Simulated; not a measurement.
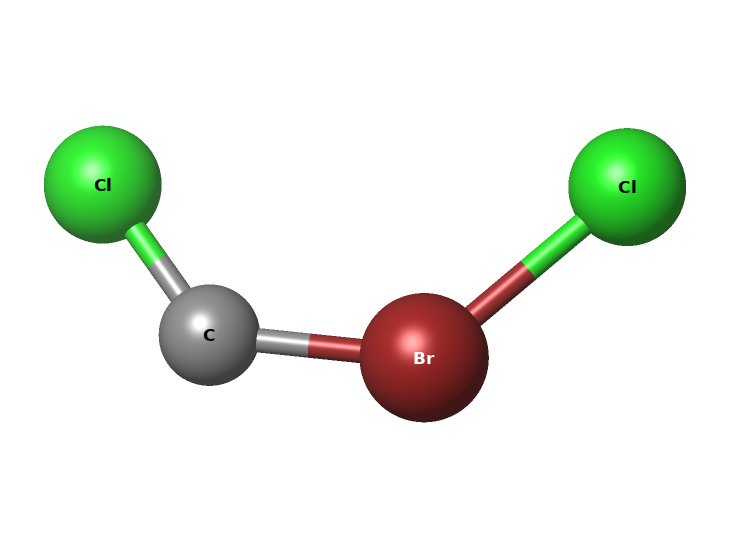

Rendered structure (ball-and-stick style).

Charge +1, singlet. The geometry was computed by an optimisation with PBE0-D4/def2-TZVP. No frequency run is at hand to confirm it as a minimum.

Description:

The species is CBrCl2(+). The point group is Cs. All atoms lie on one plane. Coordination: 1 C bent; 1 Br bent.

Cost: the PBE0-D4/def2-TZVP run behind this (4 atoms in its input) took 34 s of wall time on 2 threads of Arm Neoverse V2. The host was shared, so the time is rough. The program was a development build.
